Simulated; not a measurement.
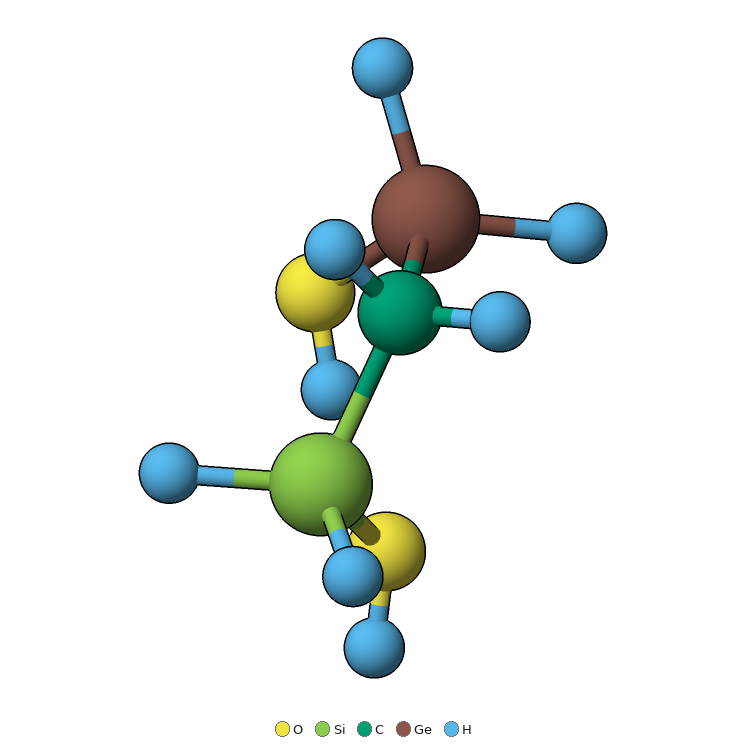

Simulated data, not a measurement (program: the program).

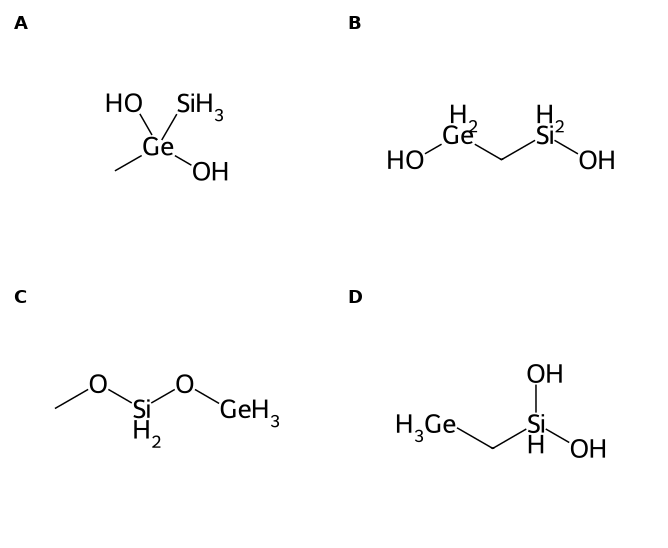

**Which structural formula matches the 3D model?**

B, `O[SiH2][CH2][GeH2][OH]`.

Run times: 4 timed runs behind this (inputs of 13 atoms) took 31 to 57 s of wall time each, on one NVIDIA H100 GPU, with 2 threads of AMD EPYC 7R13. The hosts and some GPUs were shared with other jobs. The program was a development build.
